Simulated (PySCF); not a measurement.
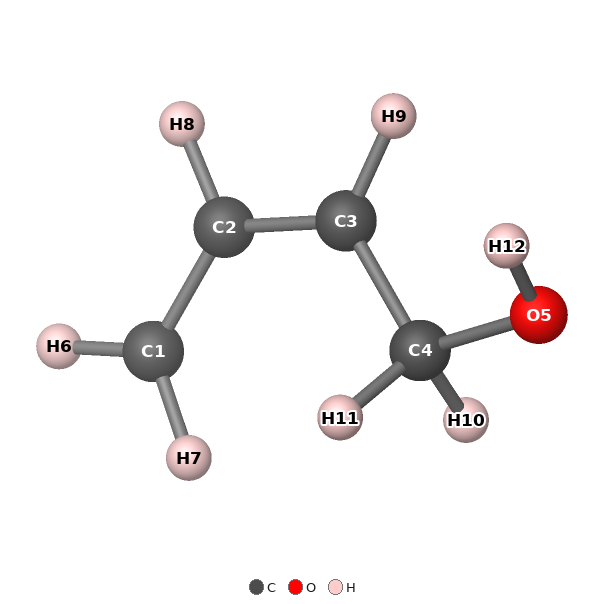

The species is neutral and a spin doublet. The computed structure is the end point of a GFN2-xTB optimisation. No frequency run is at hand to confirm it as a minimum. Computed with UKS B3LYP, pcH-1 on C H O, non-relativistic (PySCF 2.14.0). Fermi-contact and spin-dipolar terms alone, no spin-orbit part.

Question. Which nucleus has the largest dipolar (anisotropic) hyperfine coupling?

Answer. 13C at C3: principal values −53.7, −51.9, 105.6 MHz.

List the isotropic and dipolar parts for the nuclei with the largest dipolar parts, one of each equivalent set.

```csv
atom,isotope,a_iso (MHz),dipolar part (MHz)
C3,13C,58.2,"−53.7, −51.9, 105.6"
C1,13C,51.5,"−48.7, −46.9, 95.7"
C2,13C,−46.7,"−28.5, 11.1, 17.4"
H9,1H,−43.4,"−25.9, −0.3, 26.2"
H6,1H,−39.7,"−23.8, −0.3, 24.1"
H7,1H,−38.1,"−20.6, −1.1, 21.7"
H8,1H,11.9,"−5.2, −1.6, 6.7"
H11,1H,63.3,"−3.9, −1.6, 5.5"
```

The PySCF run behind this (12 atoms in its input) took 21 s (wall time) on one thread of Arm Neoverse V1, with a peak memory of 0.68 GiB. The host was shared with other jobs.
